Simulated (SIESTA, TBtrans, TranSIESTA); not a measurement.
# Green-function transport: 5 layers of Rh in Cu(100), on the host's in-plane sites (relaxed at zero bias, lead layers held)

Which level of theory is enough for the transmission of 5 layers of Rh in Cu(100), on the host's in-plane sites (relaxed at zero bias, lead layers held)? The current runs along the third cell vector; the first and last atoms are layers of the leads.

Program: SIESTA 5.4.2, TranSIESTA 5.4.2 and TBtrans 5.4.2. Level of theory: PBE, numerical atomic orbitals (DZP), PseudoDojo norm-conserving files converted to PSML; other levels are named step by step, in the first sound run; inputs show where later runs differ. Results are calculated unless marked as measured.

In doubt: a PseudoDojo file used here is known to give poor structures and forces, which bears on pressures, cells, forces and phonons.

## Step 1: The starting structure

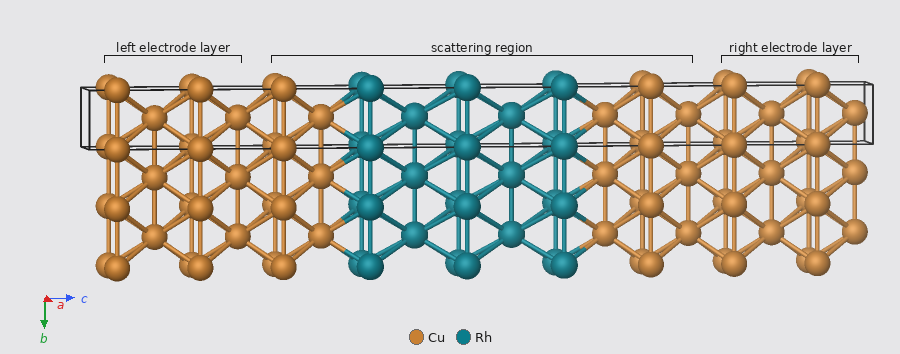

Start, viewed from the side, with the c axis across the page; copper orange, rhodium blue. 1×3×1 cells are drawn. Some periodic images of atoms are drawn too.

The cell holds 18 atoms: 13 Cu and 5 Rh. Cell: a = 2.574 Å, b = 2.574 Å, c = 34.261 Å, α = 90.0°, β = 90.0°, γ = 90.0°. Regions: left electrode layer, 4 atoms (4 Cu); scattering region, 10 atoms (5 Cu and 5 Rh); right electrode layer, 4 atoms (4 Cu). The structure's axis is c.

## Step 2: Relaxation with the leads held

The cell was put together by a script, and a conductance hangs on how the channel binds, so the channel relaxes first, in a cell of fixed length. The input lists the atoms that are held; the electrode layers are among them, since they must match the electrode run.

RELAX.fdf

```
SystemLabel RELAX
NumberOfAtoms 18
NumberOfSpecies 2
%block ChemicalSpeciesLabel
  1 29 Cu
  2 45 Rh
%endblock ChemicalSpeciesLabel
LatticeConstant 1.0 Ang
%block LatticeVectors
  2.573869 0.000000 0.000000
  0.000000 2.573869 0.000000
  0.000000 0.000000 34.260676
%endblock LatticeVectors
AtomicCoordinatesFormat Ang
%block AtomicCoordinatesAndAtomicSpecies
  0.000000 0.000000 0.910000 1
  1.286934 1.286934 2.730000 1
  0.000000 0.000000 4.550000 1
  1.286934 1.286934 6.370000 1
  0.000000 0.000000 8.190000 1
  1.286934 1.286934 10.010000 1
  0.000000 0.000000 11.980068 2
  1.286934 1.286934 14.100203 2
  0.000000 0.000000 16.220338 2
  1.286934 1.286934 18.340473 2
  0.000000 0.000000 20.460608 2
  1.286934 1.286934 22.430676 1
  0.000000 0.000000 24.250676 1
  1.286934 1.286934 26.070676 1
  0.000000 0.000000 27.890676 1
  1.286934 1.286934 29.710676 1
  0.000000 0.000000 31.530676 1
  1.286934 1.286934 33.350676 1
%endblock AtomicCoordinatesAndAtomicSpecies
XC.Functional GGA
XC.Authors PBE
PAO.BasisSize DZP
PAO.EnergyShift 0.01 Ry
PAO.SplitNorm 0.15
Mesh.Cutoff 250 Ry
ElectronicTemperature 800 K
Spin non-polarized
MaxSCFIterations 70
SCF.MustConverge true
SCF.DM.Tolerance 0.001
SCF.H.Tolerance 0.01 eV
SCF.Mixer.Method Pulay
SCF.Mixer.Weight 0.05
SCF.Mixer.History 10
WriteMullikenPop 1
%block kgrid.MonkhorstPack
  6 0 0 0.0
  0 6 0 0.0
  0 0 2 0.0
%endblock kgrid.MonkhorstPack
Diag.ParallelOverK true
MD.TypeOfRun Broyden
MD.Steps 16
MD.MaxForceTol 0.08 eV/Ang
MD.MaxDispl 0.15 Ang
Geometry.Must.Converge false
WriteForces true
WriteMDXmol true
%block Geometry.Constraints
  atom [1 -- 4]
  atom [15 -- 18]
%endblock Geometry.Constraints
```

On the command line:

```console
$ OMP_NUM_THREADS=1 mpirun -n 4 siesta RELAX.fdf > relax.out
```

The log of the run:

```text
[set-up: chosen lines alone; mixer, timer, moment and ruler lines and repeats of a warning are left out throughout]
                           *  WELCOME TO SIESTA  *
reinit: Reading from file RELAX.fdf
reinit: System Label: RELAX
Semicore shell(s) with  8 electrons included in the valence for Cu
Semicore shell(s) with  8 electrons included in the valence for Rh
%block PAO.Basis                 # Define Basis set
# WARNING: This information might be incomplete!
Cu                    5                    # Species label, number of l-shells
 n=3   0   1                         # n, l, Nzeta
   2.152
   1.000
 n=4   0   2                         # n, l, Nzeta
   6.292      4.520
   1.000      1.000
 n=3   1   1                         # n, l, Nzeta
   2.384
   1.000
 n=4   1   1                         # n, l, Nzeta
   6.292
   1.000
 n=3   2   2                         # n, l, Nzeta
   4.057      2.474
   1.000      1.000
Rh                    5                    # Species label, number of l-shells
 n=4   0   1                         # n, l, Nzeta
   2.635
   1.000
 n=5   0   2                         # n, l, Nzeta
   7.297      5.403
   1.000      1.000
 n=4   1   1                         # n, l, Nzeta
   2.985
   1.000
 n=5   1   1                         # n, l, Nzeta
   7.297
   1.000
 n=4   2   2                         # n, l, Nzeta
   4.772      3.173
   1.000      1.000
%endblock PAO.Basis
siesta: System type = bulk
initatomlists: Number of atoms, orbitals, and projectors:     18   342   324
redata: Spin configuration                          = none
redata: Mesh Cutoff                                 =   250.0000 Ry
redata: Max. number of SCF Iter                     =       70
Total number of electrons:   332.000000
siesta: k-grid: Number of k-points = 46
  [ 1 -- 4 ]
  [ 15 -- 18 ]
                        Begin Broyden opt. move =      0
Attempting to read DM from file... Failed...
InitMesh: MESH = 30 x 30 x 360 = 324000
InitMesh: Mesh cutoff (required, used) =   250.000   305.151 Ry
[...]
iscf     Eharris(eV)        E_KS(eV)     FreeEng(eV)     dDmax    Ef(eV) dHmax(eV)
   scf:    1   -62999.823774   -76366.672350   -76367.256766  2.167796  3.177178827.974782
   scf:    2   642499.629699   135873.887175   135873.834018 70.389902  3.735711**********
   scf:    3  -134399.423085   -68473.006124   -68473.153139 70.794503  3.347992**********
   scf:    4   -86960.027498   -81107.913256   -81108.144492  1.772716  1.867693440.555807
   scf:    5   -80304.078206   -82558.780219   -82559.067699  0.621783  1.012299189.786956
   scf:    6   -79746.448346   -82227.451570   -82227.618543  0.750666  0.053117304.087763
   scf:    7   -82428.352385   -82337.486222   -82337.660022  0.099677 -0.083115283.159298
   scf:    8   -81948.076697   -82851.821730   -82852.052833  0.457438 -0.885124129.848588
   scf:    9   -79513.791203   -82084.382974   -82084.540080  0.698734 -0.681464343.352327
   scf:   10   -82502.534744   -82302.755840   -82302.930635  0.101305 -0.899692297.963584
   scf:   11   -83166.591054   -82814.135105   -82814.347246  0.226860 -1.205070155.196651
   scf:   12   -83026.706150   -82935.178625   -82935.407883  0.066673 -1.401828 96.798109
[... 215 or more further cycles, with the geometry moves between them ...]
   scf:    6   -83056.247818   -82982.971376   -82983.184287  0.125371 -1.599556 55.920542
   scf:    7   -83017.759175   -83008.993070   -83009.211496  0.062068 -1.653881 10.939349
   scf:    8   -82996.128726   -83003.733474   -83003.951132  0.024714 -1.635364 27.344748
   scf:    9   -83005.483748   -83009.684688   -83009.906527  0.044363 -1.671782  6.917645
   scf:   10   -83008.193903   -83009.763743   -83009.984443  0.016608 -1.657441  6.812228
   scf:   11   -83010.218726   -83010.148723   -83010.369160  0.009294 -1.664030  0.914226
   scf:   12   -83010.064798   -83010.116153   -83010.336695  0.002106 -1.662237  2.139732
   scf:   13   -83010.146760   -83010.154739   -83010.375637  0.002792 -1.664073  0.331315
   scf:   14   -83010.155725   -83010.156020   -83010.376744  0.000427 -1.663760  0.095092
   scf:   15   -83010.156005   -83010.156087   -83010.376863  0.000380 -1.663637  0.040370
   scf:   16   -83010.156016   -83010.156062   -83010.376869  0.000298 -1.663495  0.058294
   scf:   17   -83010.156113   -83010.156107   -83010.376906  0.000127 -1.663445  0.007862
SCF Convergence by DM+H criterion
max |DM_out - DM_in|         :     0.0001274301
max |H_out - H_in|      (eV) :     0.0078621057
SCF cycle converged after 17 iterations
[...]
siesta: E_KS(eV) =           -83010.1561
[...]
Max    0.045317    constrained
[...]
outcoor: Relaxed atomic coordinates (Ang):
[...]
siesta: Final energy (eV):
siesta:  Band Struct. =  -11706.380620
siesta:       Kinetic =   36029.106456
siesta:       Hartree =   31248.265164
siesta:         Edftu =       0.000000
siesta:       Eso     =       0.000000
siesta:    Ext. field =       0.000000
siesta:         Exch. =  -10250.534551
siesta:         Corr. =    -569.184992
siesta:     Bulk bias =       0.000000
siesta:   Exch.-corr. =  -10819.719543
siesta:  Ion-electron =  -99570.529169
siesta:       Ion-ion =  -39897.279015
siesta:       Ekinion =       0.000000
siesta: D3 dispersion =       0.000000
siesta:         Total =  -83010.156107
siesta:         Fermi =      -1.663445
siesta: Atomic forces (eV/Ang):
siesta:      1   -0.000001   -0.000001    0.008650
siesta:      2    0.000001    0.000001   -0.013735
siesta:      3   -0.000001   -0.000001   -0.029561
siesta:      4    0.000002    0.000002    0.228842
siesta:      5   -0.000002   -0.000002   -0.021466
siesta:      6   -0.000002   -0.000002    0.018807
siesta:      7   -0.000011   -0.000011    0.005932
siesta:      8   -0.000011   -0.000011    0.015129
siesta:      9   -0.000012   -0.000012    0.001433
siesta:     10    0.000040    0.000040   -0.007542
siesta:     11   -0.000098   -0.000099   -0.028415
siesta:     12    0.000017    0.000017   -0.040709
siesta:     13   -0.000001   -0.000001   -0.026780
siesta:     14    0.000001    0.000000   -0.045317
siesta:     15   -0.000001   -0.000000   -0.094949
siesta:     16    0.000001    0.000001    0.020331
siesta:     17   -0.000001   -0.000001   -0.003722
siesta:     18    0.000001    0.000001   -0.002062
siesta: ----------------------------------------
siesta:    Tot   -0.000079   -0.000077   -0.015133
[...]
WARNING: BASIS_ENTHALPY and BASIS_HARRIS_ENTHALPY files are deprecated. They will be removed in future releases.
[...]
Mulliken Atomic Populations:
Atom #   charge [q] valence [e]  Species
     1     0.000066   18.999934  Cu
     2    -0.000845   19.000845  Cu
     3    -0.015663   19.015663  Cu
     4     0.004786   18.995214  Cu
     5    -0.009565   19.009565  Cu
     6    -0.018108   19.018108  Cu
     7     0.017063   16.982937  Rh
     8     0.013684   16.986316  Rh
     9     0.017273   16.982727  Rh
    10     0.013751   16.986249  Rh
    11     0.016239   16.983761  Rh
    12    -0.011077   19.011077  Cu
    13    -0.024292   19.024292  Cu
    14     0.006674   18.993326  Cu
    15    -0.002881   19.002881  Cu
    16    -0.007200   19.007200  Cu
    17    -0.000018   19.000018  Cu
    18     0.000113   18.999887  Cu
--------------------
 Total    -0.000000
[...]
Job completed
Job completed
```

It took 12 min on 4 MPI ranks of Arm Neoverse V1, shared host; peak memory 1 GiB.

The steps of the relaxation:

| step | energy less that of the first step (eV) |
| --- | --- |
| 1 | 0.0000 |
| 2 | -0.0228 |
| 3 | -0.0835 |
| 4 | -0.1113 |
| 5 | -0.1859 |
| 6 | -0.1497 |
| 7 | -0.2068 |
| 8 | -0.2116 |
| 9 | -0.2134 |
| 10 | -0.2207 |
| 11 | -0.2198 |

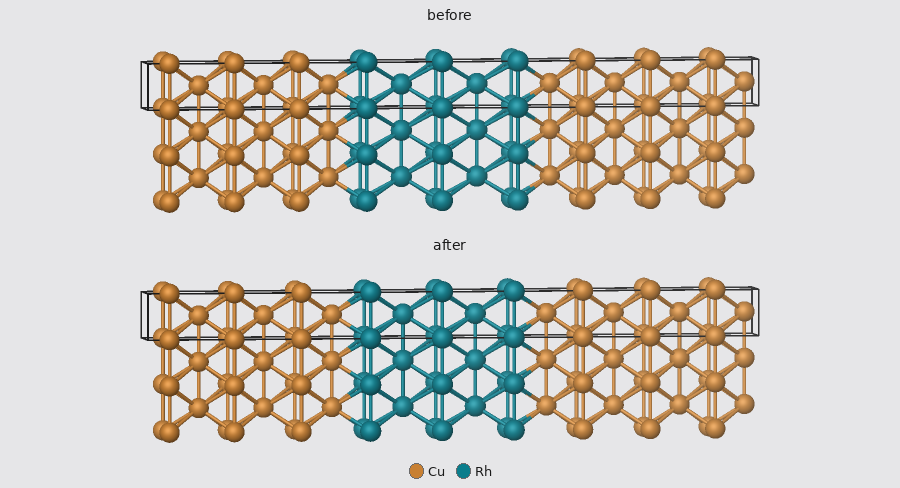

Before and after, at one scale.

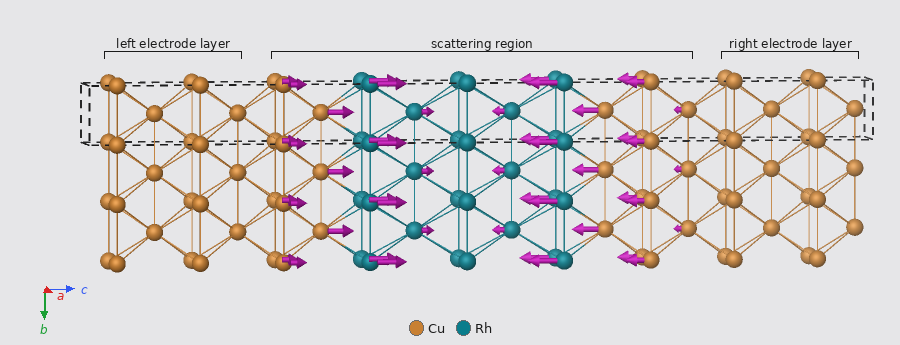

Displacements in the relaxation, exaggerated; the longest in the cell stands for 0.22 Å. 1×3×1 cells are drawn. Some periodic images of atoms are drawn too.

The atoms that moved most (Å):

| atom | dx | dy | dz | length |
| --- | --- | --- | --- | --- |
| Rh7 | 0.000 | 0.000 | 0.215 | 0.215 |
| Rh11 | 0.000 | 0.000 | -0.213 | 0.213 |
| Cu12 | 0.000 | 0.000 | -0.193 | 0.193 |
| Cu6 | 0.000 | 0.000 | 0.191 | 0.191 |
| Cu13 | 0.000 | 0.000 | -0.136 | 0.136 |
| Cu5 | 0.000 | 0.000 | 0.121 | 0.121 |
| Rh8 | 0.000 | 0.000 | 0.091 | 0.091 |
| Rh10 | 0.000 | 0.000 | -0.091 | 0.091 |

Final coordinates:

```cif
data_structure
_symmetry_space_group_name_H-M 'P 1'
_symmetry_Int_Tables_number 1
_cell_length_a 2.5739
_cell_length_b 2.5739
_cell_length_c 34.2607
_cell_angle_alpha 90.000
_cell_angle_beta 90.000
_cell_angle_gamma 90.000
_cell_volume 226.97
loop_
_atom_site_label
_atom_site_type_symbol
_atom_site_fract_x
_atom_site_fract_y
_atom_site_fract_z
_atom_site_occupancy
Cu1 Cu 0.00000 0.00000 0.02656 1
Cu2 Cu 0.50000 0.50000 0.07968 1
Cu3 Cu 0.00000 0.00000 0.13281 1
Cu4 Cu 0.50000 0.50000 0.18593 1
Cu5 Cu 0.00000 0.00000 0.24258 1
Cu6 Cu 0.50000 0.50000 0.29774 1
Rh7 Rh 0.00000 0.00000 0.35595 1
Rh8 Rh 0.50000 0.50000 0.41422 1
Rh9 Rh 0.00000 0.00000 0.47346 1
Rh10 Rh 0.50000 0.50000 0.53266 1
Rh11 Rh 0.00000 0.00000 0.59098 1
Cu12 Cu 0.50000 0.50000 0.64909 1
Cu13 Cu 0.00000 0.00000 0.70386 1
Cu14 Cu 0.50000 0.50000 0.75927 1
Cu15 Cu 0.00000 0.00000 0.81407 1
Cu16 Cu 0.50000 0.50000 0.86719 1
Cu17 Cu 0.00000 0.00000 0.92032 1
Cu18 Cu 0.50000 0.50000 0.97344 1
```

Numbers from this step:

| Quantity | Value |
| --- | --- |
| free energy | -83010.3769 eV |
| Fermi energy | -1.663 eV |
| orbitals | 342 |
| largest force component on a free atom | 0.04532 eV/Å |
| geometry steps | 12 |

The path lists 11 of the run's 12 geometries; the energy of the last one is missing from the table. From the first geometry to the last the energy changes by -0.224 eV.

## Step 3: The electrode

This step: PBE, numerical atomic orbitals (DZP), PseudoDojo norm-conserving files converted to PSML; periodic bulk run (SIESTA 5.4.2).

System of this step: principal layer of the lead. It takes space group Fm-3m (No. 225, cubic). Conventional cell: a = 3.640 Å, b = 3.640 Å, c = 3.640 Å, α = 90.00°, β = 90.00°, γ = 90.00°. Nearest to Cu lie 12 Cu at 2.57 Å.

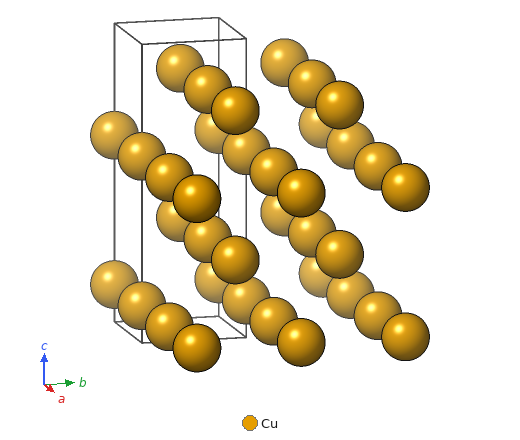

The cell of this step (copper orange). 3×2×1 cells are drawn. Some periodic images of atoms are drawn too.

First the electrode alone: a periodic run of one principal layer, saved for the self-energies. Its Fermi level is the reference for all that follows.

ELEC.fdf

```
SystemLabel ELEC
NumberOfAtoms 4
NumberOfSpecies 2
%block ChemicalSpeciesLabel
  1 29 Cu
  2 45 Rh
%endblock ChemicalSpeciesLabel
LatticeConstant 1.0 Ang
%block LatticeVectors
  2.573869 0.000000 0.000000
  0.000000 2.573869 0.000000
  0.000000 0.000000 7.280000
%endblock LatticeVectors
AtomicCoordinatesFormat Ang
%block AtomicCoordinatesAndAtomicSpecies
  0.000000 0.000000 0.910000 1
  1.286934 1.286934 2.730000 1
  0.000000 0.000000 4.550000 1
  1.286934 1.286934 6.370000 1
%endblock AtomicCoordinatesAndAtomicSpecies
XC.Functional GGA
XC.Authors PBE
PAO.BasisSize DZP
PAO.EnergyShift 0.01 Ry
PAO.SplitNorm 0.15
Mesh.Cutoff 300 Ry
ElectronicTemperature 300 K
Spin non-polarized
MaxSCFIterations 200
SCF.MustConverge true
SCF.DM.Tolerance 0.0001
SCF.H.Tolerance 0.001 eV
SCF.Mixer.Method Pulay
SCF.Mixer.Weight 0.05
SCF.Mixer.History 10
WriteMullikenPop 1
%block kgrid.MonkhorstPack
  10 0 0 0.0
  0 10 0 0.0
  0 0 14 0.0
%endblock kgrid.MonkhorstPack
Diag.ParallelOverK true
TS.HS.Save true
TS.DE.Save true
```

On the command line:

```console
$ OMP_NUM_THREADS=1 mpirun -n 4 siesta ELEC.fdf > dzp.lead.out
```

The log of the run:

```text
[set-up: chosen lines alone; mixer, timer, moment and ruler lines and repeats of a warning are left out throughout]
                           *  WELCOME TO SIESTA  *
reinit: Reading from file ELEC.fdf
reinit: System Label: ELEC
Semicore shell(s) with  8 electrons included in the valence for Cu
Semicore shell(s) with  8 electrons included in the valence for Rh
%block PAO.Basis                 # Define Basis set
# WARNING: This information might be incomplete!
Cu                    5                    # Species label, number of l-shells
 n=3   0   1                         # n, l, Nzeta
   2.152
   1.000
 n=4   0   2                         # n, l, Nzeta
   6.292      4.520
   1.000      1.000
 n=3   1   1                         # n, l, Nzeta
   2.384
   1.000
 n=4   1   1                         # n, l, Nzeta
   6.292
   1.000
 n=3   2   2                         # n, l, Nzeta
   4.057      2.474
   1.000      1.000
Rh                    5                    # Species label, number of l-shells
 n=4   0   1                         # n, l, Nzeta
   2.635
   1.000
 n=5   0   2                         # n, l, Nzeta
   7.297      5.403
   1.000      1.000
 n=4   1   1                         # n, l, Nzeta
   2.985
   1.000
 n=5   1   1                         # n, l, Nzeta
   7.297
   1.000
 n=4   2   2                         # n, l, Nzeta
   4.772      3.173
   1.000      1.000
%endblock PAO.Basis
siesta: System type = bulk
initatomlists: Number of atoms, orbitals, and projectors:      4    76    72
redata: Spin configuration                          = none
redata: Mesh Cutoff                                 =   300.0000 Ry
redata: Max. number of SCF Iter                     =      200
Total number of electrons:    76.000000
siesta: k-grid: Number of k-points = 760
Attempting to read DM from file... Failed...
InitMesh: MESH = 30 x 30 x 80 = 72000
InitMesh: Mesh cutoff (required, used) =   300.000   333.748 Ry
[...]
iscf     Eharris(eV)        E_KS(eV)     FreeEng(eV)     dDmax    Ef(eV) dHmax(eV)
   scf:    1   -20458.985975   -20577.881684   -20577.889031  1.854233  3.746215 26.729476
   scf:    2   -20609.999254   -20594.457319   -20594.463731  0.359554  2.907721 22.420619
   scf:    3   -20644.184791   -20633.299508   -20633.303288  1.246289 -0.864593  0.222899
   scf:    4   -20633.321980   -20633.315168   -20633.318667  0.021478 -0.843654  0.258541
   scf:    5   -20633.312623   -20633.315397   -20633.318453  0.063152 -1.021908  0.202466
   scf:    6   -20633.315835   -20633.317989   -20633.321315  0.023539 -1.014779  0.039898
   scf:    7   -20633.319214   -20633.318678   -20633.321918  0.012636 -1.051118  0.033907
   scf:    8   -20633.318837   -20633.318789   -20633.322004  0.001170 -1.045902  0.001634
mix: Pulay -- inversion failed, > SVD [rank/size] 4 / 7
   scf:    9   -20633.318787   -20633.318788   -20633.322004  0.000047 -1.046110  0.000215
SCF Convergence by DM+H criterion
max |DM_out - DM_in|         :     0.0000472974
max |H_out - H_in|      (eV) :     0.0002151431
SCF cycle converged after 9 iterations
[...]
siesta: E_KS(eV) =           -20633.3188
[...]
Max    0.000013    constrained
[...]
siesta: Final energy (eV):
siesta:  Band Struct. =   -2792.909700
siesta:       Kinetic =    9460.147898
siesta:       Hartree =    6201.588269
siesta:         Edftu =       0.000000
siesta:       Eso     =       0.000000
siesta:    Ext. field =       0.000000
siesta:         Exch. =   -2409.181271
siesta:         Corr. =    -127.742718
siesta:     Bulk bias =       0.000000
siesta:   Exch.-corr. =   -2536.923989
siesta:  Ion-electron =  -22032.930295
siesta:       Ion-ion =  -11725.200672
siesta:       Ekinion =       0.000000
siesta: D3 dispersion =       0.000000
siesta:         Total =  -20633.318788
siesta:         Fermi =      -1.046110
[...]
WARNING: BASIS_ENTHALPY and BASIS_HARRIS_ENTHALPY files are deprecated. They will be removed in future releases.
[...]
Mulliken Atomic Populations:
Atom #   charge [q] valence [e]  Species
     1    -0.000001   19.000001  Cu
     2     0.000001   18.999999  Cu
     3    -0.000001   19.000001  Cu
     4     0.000001   18.999999  Cu
--------------------
 Total     0.000000
[...]
Job completed
Job completed
```

Run time: 13 s. Hardware: 4 MPI ranks; peak memory 0.68 GiB.

Numbers from this step:

| Quantity | Value |
| --- | --- |
| free energy | -20633.3220 eV |
| Fermi energy | -1.046 eV |
| orbitals | 76 |
| largest coupling past the next principal layer | 0 eV |

SIESTA lists orbital radii in bohr. The longest on the lead's atoms, 6.29 bohr, is 3.33 Å, so two such orbitals overlap up to 6.66 Å; the nearest atoms of layers two apart are 9.28 Å apart. The projectors of the pseudopotentials let the Hamiltonian reach a little farther than the overlap.

A principal layer may touch only the next one. The stored Hamiltonian has no element past the next layer.

[end of part 1 of 4]

[Logs are printed without paths, hosts, clocks, repeated set-up lines and the standing remarks that a program may print on its own settings, such as how far it seeks lower states.]

[Hosts, paths, dates, database ids (printed as entryN), source tags and the programs' standing remarks are cut or masked in the printed files.]

[The hand estimate by Mott's formula is printed only where it lies within 25 % of the full integral.]
